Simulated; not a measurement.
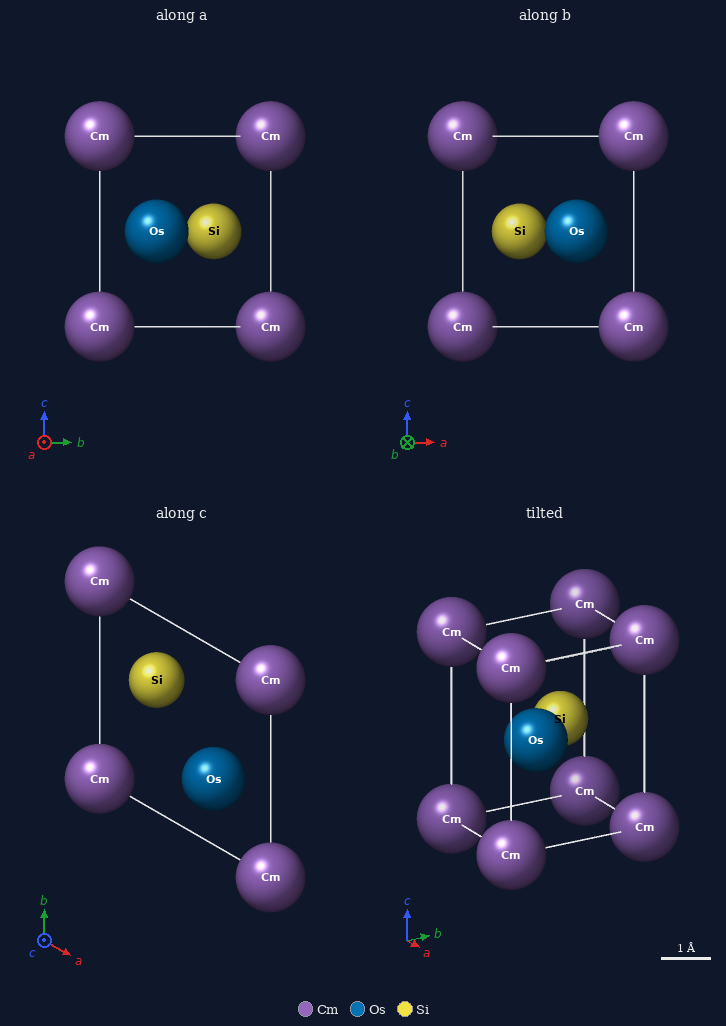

Crystal structure, spheres-only style, seen along the a axis, along the b axis, along the c axis and slightly off an axis. The lines enclose the conventional unit cell; boundary atoms appear with their images.

Lattice parameters: a = 4.109 Å, b = 4.109 Å, c = 3.964 Å, α = 90.00°, β = 90.00°, γ = 120.00°. Put a along x and b in the xy plane.

> Express the structure as a POSCAR file.

```
Cm Os Si
1.0
     4.109    0.000    0.000
    -2.055    3.559    0.000
     0.000    0.000    3.964
Cm Os Si
1 1 1
Direct
  0.0000 0.0000 0.0000
  0.6667 0.3333 0.5000
  0.3333 0.6667 0.5000
```

Provenance: a structure type filled with these elements by a generator (whether the compound takes this form wasn't checked). It was relaxed at fixed volume with the program, DFT PBEsol, scalar-relativistic, plane waves, PAW.

Cost: a run of the PBEsol fixed-volume relaxation behind this (3 atoms in its input) took 25 s (wall time) on 4 threads (processor not recorded). The program was a development build.
